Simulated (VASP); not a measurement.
# 2 units of NaCl (001) on Al(100): electron bands

2 units of NaCl (001) on Al(100). The plot shows bands taken from a PBE calculation by VASP (a plane-wave cutoff of 300 eV and 8 × 8 × 1 k-points). Dots are the computed points. Zero is the Fermi level.

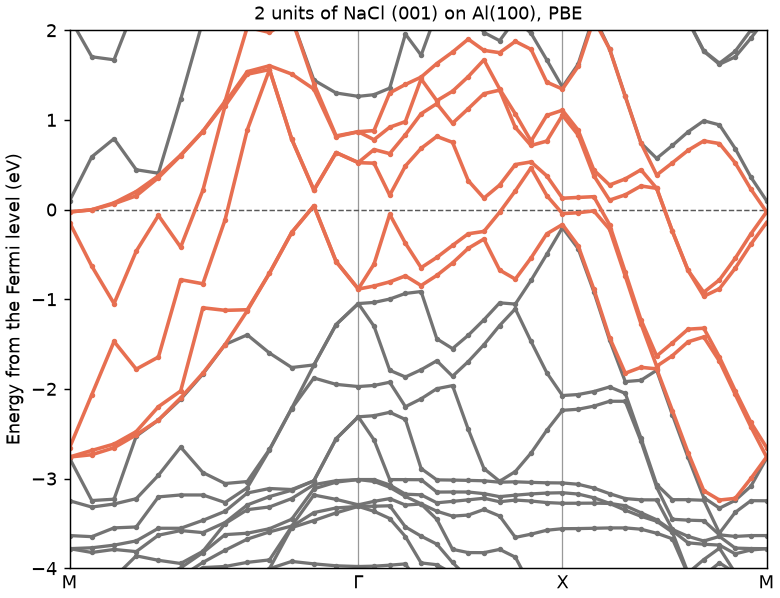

There is no gap: six bands pass through the Fermi level on the path. The lowest of them runs from −3.24 eV between M and X (about 23 % of the way from M) to 0.04 eV between Γ and M (about 15 % of the way from Γ). Another, higher up, runs from −2.76 eV at M to 0.47 eV between X and Γ (about 15 % of the way from X).

Measured cost: 50 s on 4 MPI ranks of AMD EPYC 9R45 (Zen 5), shared host (VASP, SCF, bands and DOS, PBE, NaAl4Cl, 12 atoms, k-mesh 8×8×1, cutoff 300 eV).
